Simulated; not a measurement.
# P2H4 (triplet): trial inputs and their diagnosis at a displaced geometry (v2)

2 inputs are run for P2H4 (triplet) as typed; the log has to tell whether the result can be used and what must change.

The runs use an electronic-structure code, Gaussian basis; the settings change from run to run.

27 further runs of the same task are left out: 4 for a known fault of the program, 6 that didn't finish, 17 set aside as unsound or not needed.

### Step 1. The geometry

The geometry is a PBE0/def2-TZVP stationary point (not a proven minimum) with its atoms shifted at random (size 0.100 Å).

6 atoms, charge 0, spin multiplicity 3.

Atoms are counted from 1 here; the program's logs count them from 0.

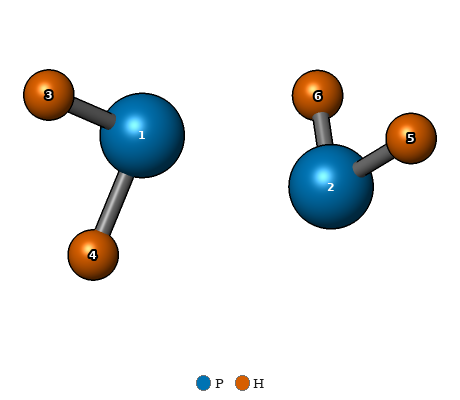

The geometry (phosphorus blue, hydrogen orange); atoms are numbered from 1 in the order of the file.

Coordinates:

```
P     0.08050    0.07584    1.47863
P    -0.08588   -0.09223   -1.52279
H    -0.00675    0.31252    2.89054
H     0.07225   -1.40984    1.69193
H     1.00503    0.77761   -1.62172
H    -0.90531    0.82330   -1.60358
```

### Step 2. Attempt 1

Input file in.yaml:

```yaml
crystal:
  periodic: [false, false, false]
  atoms:
    - {symbol: P, position_ang: [0.080502, 0.075838, 1.478625]}
    - {symbol: P, position_ang: [-0.085879, -0.092225, -1.522790]}
    - {symbol: H, position_ang: [-0.006749, 0.312517, 2.890538]}
    - {symbol: H, position_ang: [0.072245, -1.409840, 1.691928]}
    - {symbol: H, position_ang: [1.005034, 0.777606, -1.621717]}
    - {symbol: H, position_ang: [-0.905305, 0.823302, -1.603580]}
basis:
  gaussian: {orbitals: cc-pVDZ}
correlation: {method: fic_mrcisd_q, electrons: outside_noble_gas, active_space: {window: {electrons: 4, orbitals: 4}}}
magnetization: {spin_polarized: true, initial_magnetization: 2}
```

Command:

```bash
dft run in.yaml --threads 1 --pin off --events-out ev --progress --plain --max-ram 2393MiB
```

Output:

```text
Error: invalid value for `correlation.active_space`: it starts from restricted Hartree–Fock orbitals; set hamiltonian.xc: hf without magnetization.spin_polarized
```

Wall time 0.03 s (1 thread of Intel Xeon at 2.50GHz, shared host).

**Diagnosis.** The run was refused. An active space is asked on unrestricted orbitals. Cure: drop spin_polarized: true.

### Step 3. Attempt 2

Input file in.yaml:

```yaml
crystal:
  periodic: [false, false, false]
  atoms:
    - {symbol: P, position_ang: [0.080502, 0.075838, 1.478625]}
    - {symbol: P, position_ang: [-0.085879, -0.092225, -1.522790]}
    - {symbol: H, position_ang: [-0.006749, 0.312517, 2.890538]}
    - {symbol: H, position_ang: [0.072245, -1.409840, 1.691928]}
    - {symbol: H, position_ang: [1.005034, 0.777606, -1.621717]}
    - {symbol: H, position_ang: [-0.905305, 0.823302, -1.603580]}
basis:
  gaussian: {orbitals: "6-31G*"}
magnetization: {spin_polarized: false, initial_magnetization: 2}
hamiltonian: {xc: pbe}
correlation: {method: fic_mrcisd_q, electrons: valence, active_space: {window: {electrons: 4, orbitals: 4}}}
scf: {omitted_lower_state_checks: [cluster_reference]}
```

The command is unchanged.

Output:

```text
Error: invalid value for `correlation.active_space`: it starts from restricted Hartree–Fock orbitals; set hamiltonian.xc: hf without magnetization.spin_polarized
```

Run time: 0.03 s. Hardware: 1 thread of Intel Xeon at 2.50GHz, shared host.

**Diagnosis.** The run was refused. An active space is asked on a functional's orbitals. Fix: start from Hartree-Fock.

### Step 4. How the runs ended

```
attempt                  level    ended                                                cause    time
      1  MRCISD+Q(4,4)/cc-pVDZ  refused    an active space is asked on unrestricted orbitals  0.03 s
      2   MRCISD+Q(4,4)/6-31G*  refused  an active space is asked on a functional's orbitals  0.03 s
```

2 refused.
